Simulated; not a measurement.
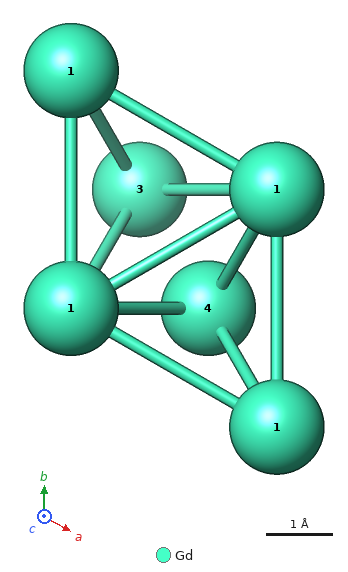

This is the input geometry for a relaxation of crystalline Gd (built on the dhcp type) (coarse preliminary run). A ball-and-stick model of the cell of the calculation, seen along the c axis.

Method: DFT PBE, scalar-relativistic, plane waves, PAW.

The input:
```yaml
crystal:
  lattice:
    - [3.6242794494, 0.0, 0.0]
    - [-1.8121397247, 3.1387180736, 0.0]
    - [0.0, 0.0, 11.661143162]
  atoms:
    - { symbol: Gd, position: [0.0, 0.0, 0.0], spin: 7.0 }
    - { symbol: Gd, position: [0.0, 0.0, 0.5], spin: 7.0 }
    - { symbol: Gd, position: [0.3333333333, 0.6666666667, 0.25], spin: 7.0 }
    - { symbol: Gd, position: [0.6666666667, 0.3333333333, 0.75], spin: 7.0 }
basis:
  ecutwfc: 420
  ecutrho_ratio: 4
kpoints:
  mp_grid: { grid: [6, 6, 2] }
hamiltonian:
  xc: pbe
scf:
  occupations: { method: gaussian, width: 0.05 }
output:
  forces: true
  stress: true
  eigenvalues: true
  populations: true
magnetization:
  spin_polarized: true
relax:
  f_tol: 0.03
  max_steps: 60
  cell: { stress_tol: 0.3 }
```

**Where does the relaxation end?**

The atoms keep their places relative to the cell (all moves are under 0.005 Å). The drawn cell changes as follows: a = b 3.624 → 3.604 Å (−0.6 %), c 11.661 → 11.634 Å (−0.2 %); the volume changes by −1.4 %. Among the contacts that change: Gd1–Gd1 3.624 → 3.604 Å, Gd1–Gd3 3.589 → 3.576 Å. The space group stays P6_3/mmc (No. 194). The energy falls by 0.9 meV per atom in 1 accepted move (2 points after the start). All forces vanish by symmetry, so only the cell relaxes. The pressure goes from −0.50 to −0.08 GPa. At 1 point the geometry stayed and the basis and grid were re-selected for the new cell (energy shift of 0.1 meV per atom at most each time). The run may lie on a higher electronic state than the lowest, so the end point isn't shown to be the ground-state structure.

The structure at the end:

```xyz
4
Lattice="3.6039 0.0000 0.0000 -1.8019 3.1210 0.0000 0.0000 0.0000 11.6336" Properties=species:S:1:pos:R:3 pbc="T T T"
Gd    1.8019    3.1210   11.6336
Gd    1.8019    3.1210    5.8168
Gd    0.0000    2.0807    2.9084
Gd    1.8019    1.0403    8.7252
```

Cost: the PBE cell relaxation behind this (4 atoms in its input) took 16 s of wall time on 4 threads (processor not recorded). The program was a development build.
